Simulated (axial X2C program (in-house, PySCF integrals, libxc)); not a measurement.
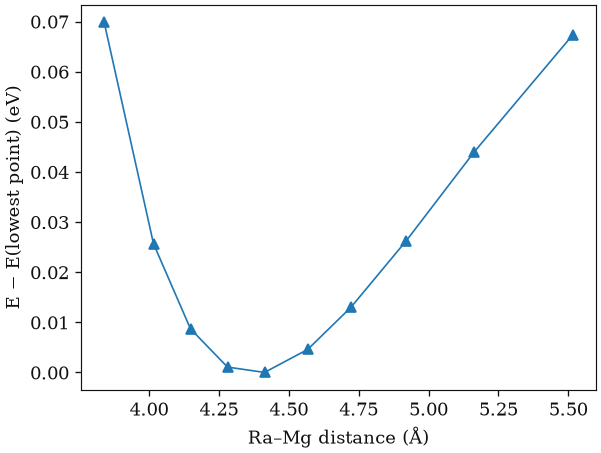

**Figure 1.** Energy at 10 bond lengths, for one set of occupations held fixed; the line joins the points. A polynomial of degree 6 through 9 points gives rₑ = 4.370 Å, ωₑ = 61.25 cm⁻¹, ωₑxₑ = 0.88 cm⁻¹ and Bₑ = 0.04072 cm⁻¹. The minimum lies 0.12 eV below Ra + Mg, each computed as one determinant at the same level.

## Relativistic diatomic calculation for RaMg

RaMg, single determinant with Ω = 0. Computed at this level: PBE0, two-component X2C with atomic mean-field Coulomb and Gaunt terms, Ra dyall-cv3z, Mg dyall-cv3z (cores contracted) (axial X2C program (in-house, PySCF integrals, libxc)).

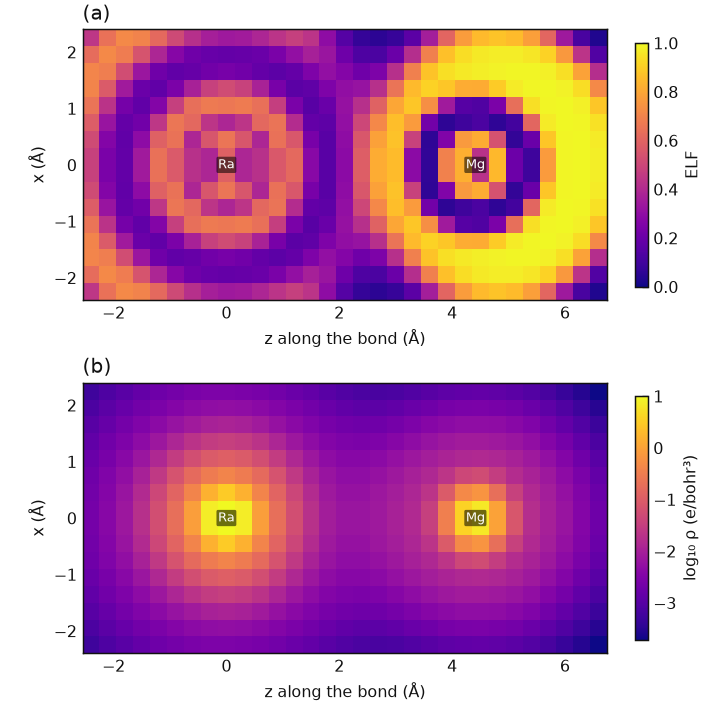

**Figure 2.** (a) electron localisation function; (b) electron density on a logarithmic scale, in a plane that holds the axis, at 4.41 Å, on points 0.3 Å apart (one half computed, the other mirrored); the structure near the nuclei is finer than these points.

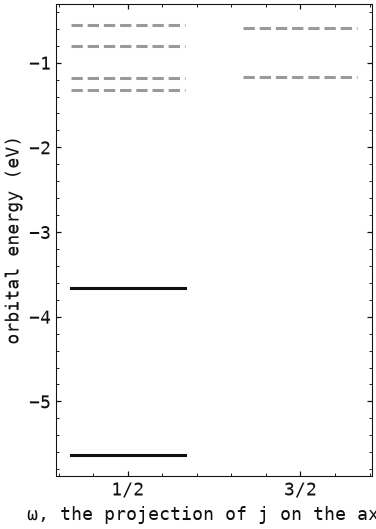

**Figure 3.** Orbital energies near the frontier at 4.41 Å, filled (solid) and empty (dashed); the Kramers partners at −ω are degenerate and not drawn. The highest filled spinor (1/2; 76 % Ra s, 13 % Mg p) lies at −3.67 eV, the lowest empty one (1/2; 49 % Mg p, 28 % Ra p) at −1.32 eV.

These pictures come from the run below.

### Input
```
{"zs": [88, 12], "q": 0, "bas": ["dyall-cv3z", "dyall-cv3z"], "levels": ["PBE0", "HF", "BP86"], "cc": true, "r0": 3.4, "thr": -2.0, "nmax": 90, "npts": 10, "nst": 2, "ntry": 6}
```

The line is the task of a batch: nuclear charges, charge, bases, the levels to run, a first guess of the distance and further settings. This report covers PBE0 with spin-orbit coupling. The log is that of the reference distance 4.413 Å, started from orbitals converged before.

The run was one of a batch that the task file lists, launched with:
```bash
python <driver script> task.json out
```

### The program's output
```
two-component X2C + atomic mean field  PBE0
basis functions 263  fitting functions 1246  grid points 5091
iter        total energy     max residual
   1     -25199.599533965     4.07e-05
   2     -25199.599533965     1.78e-06
converged
one-electron -34515.02617852  Coulomb 9679.06301502  exact exchange -114.26125791  xc functional -349.96174213  nuclear repulsion 126.62840125  atomic mean-field constant -26.04177168
```

### The points of the curve

```
R (Å)    E (hartree)  dipole (D; origin at the first atom, positive when the second is positive)  highest filled (eV)  lowest empty (eV)
3.839  −25199.596968                                                                       −0.22                −3.55              −1.47
4.016  −25199.598591                                                                       −0.33                −3.59              −1.41
4.148  −25199.599215                                                                       −0.39                −3.62              −1.37
4.281  −25199.599495                                                                       −0.44                −3.64              −1.34
4.413  −25199.599534                                                                       −0.47                −3.67              −1.32
4.567  −25199.599366                                                                       −0.49                −3.69              −1.30
4.722  −25199.599057                                                                       −0.50                −3.71              −1.29
4.920  −25199.598568                                                                       −0.49                −3.73              −1.27
5.163  −25199.597918                                                                       −0.46                −3.75              −1.25
5.516  −25199.597059                                                                       −0.39                −3.76              −1.22
```

### Results in brief

| quantity | value |
| --- | --- |
| outcome | converged |
| bond length rₑ | 4.370 Å |
| ωₑ | 61.25 cm⁻¹ |
| energy at the minimum | −25199.59954 hartree |
| depth below the fragments | 0.12 eV |
| hardware | 1 thread of Arm Neoverse V1, 24 GiB of memory available, shared host |
| wall time | 8.6 s |
| peak memory | 0.88 GiB |
